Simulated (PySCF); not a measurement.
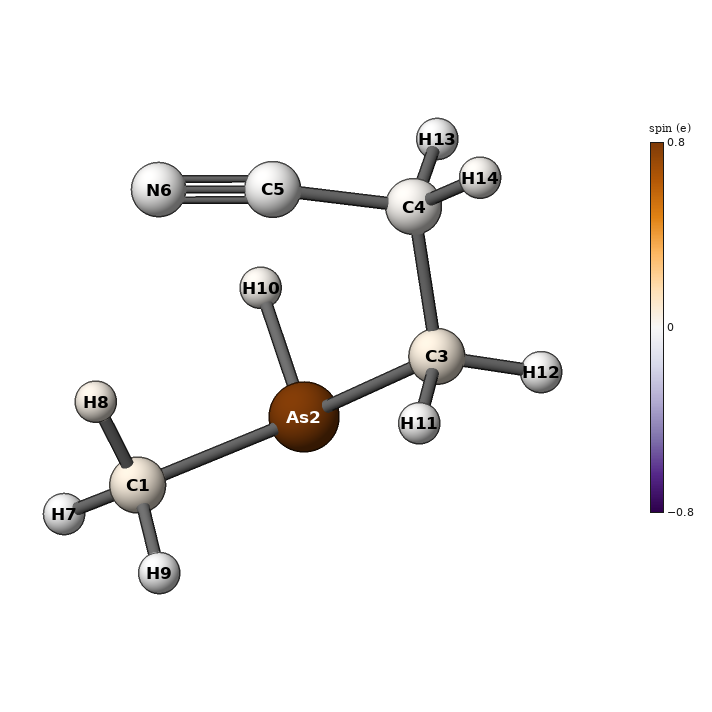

Atoms are coloured by their Mulliken spin populations. State: charge +1, doublet. The computed structure is the end point of a GFN2-xTB optimisation. No frequency run is at hand to confirm it as a minimum. Level of theory: UKS B3LYP, def2-TZVP-core on As, pcH-1 on C H N, non-relativistic (PySCF 2.14.0).

### Which atom carries the largest spin population?

As2 (0.79 e).

### Which atom has the lowest spin population?

C5, N6, H7, H9, H11, H12, H13 (0.00 e).

List the Mulliken spin populations.

```tsv
atom	value (e)
C1	0.06
As2	0.79
C3	0.06
C4	0.02
C5	0.00
N6	0.00
H7	0.00
H8	0.04
H9	0.00
H10	0.02
H11	0.00
H12	0.00
H13	0.00
H14	0.01
```

Mulliken values depend strongly on the basis set. The geometry is semi-empirical. Around As such bond lengths and angles can be off by a tenth of an ångström or more and by several degrees, and values that hang on the shape move with them.

Timing: the PySCF run behind this (14 atoms in its input) needed 2.7 min on one thread of Arm Neoverse V2, with a peak memory of 1.1 GiB. The host was shared with other jobs, which can slow a run.
